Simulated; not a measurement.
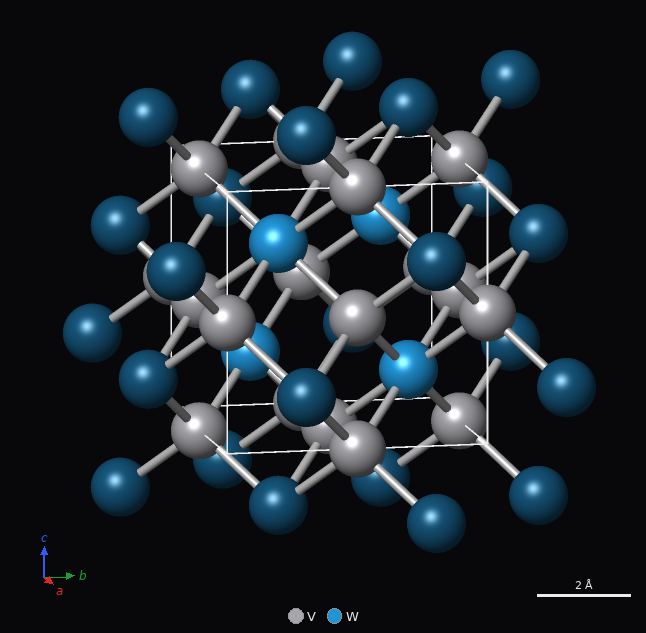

The image is a ball-and-stick drawing of a crystal, viewed slightly off an axis. The lines enclose the conventional unit cell; boundary atoms appear with their images. Bonded neighbours in the next cells are drawn too, in fainter colours. Cell: a = 5.77 Å, b = 5.77 Å, c = 5.77 Å, α = 90.00°, β = 90.00°, γ = 90.00°.

Origin of the cell: a structure type filled with these elements by a generator (whether the compound takes this form wasn't checked). Earlier steps of the study may have refined or changed the cell and positions. The program was used for an electronic-structure calculation on it.

**Describe the arrangement of the atoms.**

The compound is V$_{3}$W$_{2}$. Its lattice is primitive cubic, its space group Pn-3m (No. 224). One cell contains 6 V, 4 W, 10 atoms in all. V is coordinated by four W in a tetrahedral arrangement at about 2.5 Å. The neighbours of W are six V at about 2.5 Å. Not all metal-metal contacts are counted. The bonds build a three-dimensional framework.

Theory: DFT PBE, scalar-relativistic, plane waves, PAW. Numerical settings: a basis cut at 420 eV, the zone sampled with 8×8×8 points, Gaussian smearing of 0.1 eV, no spin polarisation.

**Is it conducting or gapped at this level?**

A metal: bands cross the Fermi level.

**What are the atomic charges by Bader's partition?**

V +0.57 e; W -0.85 e.

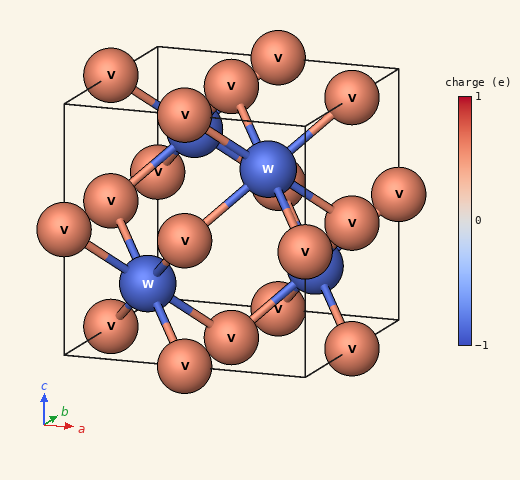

The atoms coloured by those charges. The run's cell of 10 atoms is drawn.

**Has the structure come to rest?**

Yes. All forces vanish to within 0.01 eV/Å. The pressure is 0.0 GPa, close to zero.

Timing: the PBE single point behind this (10 atoms in its input) needed 4.7 min on one thread of Arm Neoverse V1, with a peak memory of 1.1 GiB. Command: `dft run input.yaml --threads 1 --pin off --max-ram 2560MiB --backend cpu --events-out ev --progress --plain --runs-dir out`. The host was shared with other jobs. The program was a development build.
